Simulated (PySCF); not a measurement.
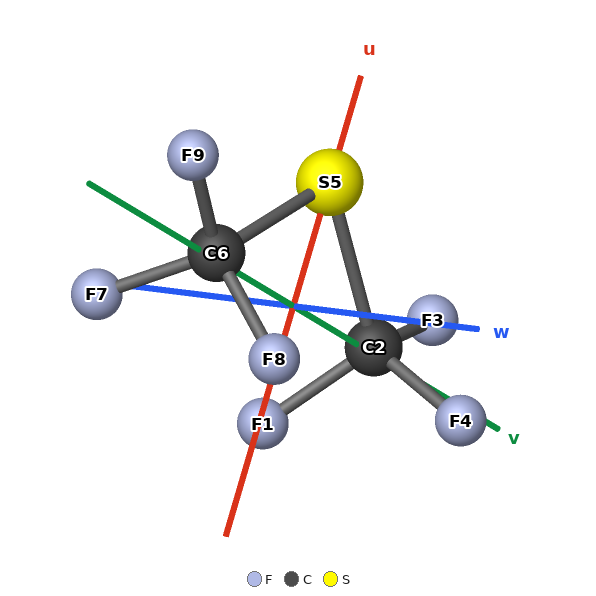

The lines u, v and w are the principal axes of the static dipole polarisability. The geometry was computed by an optimisation with GFN2-xTB. No frequency run is at hand to confirm it as a minimum. Computed with PBE0/def2-SVPD (PySCF 2.14.0).

Question. Along which axis is the molecule most polarisable, and along which least?

Answer. Most along v (close to the long direction F3···F9), least along w.

Question. Give the three principal values.

Answer. u 50.0, v 59.8, w 45.0 bohr³; mean 51.6, anisotropy 13.0 bohr³.

The TDDFT PBE0/def2-SVPD run behind this (9 atoms in its input) took 26 s on one thread (processor not recorded).
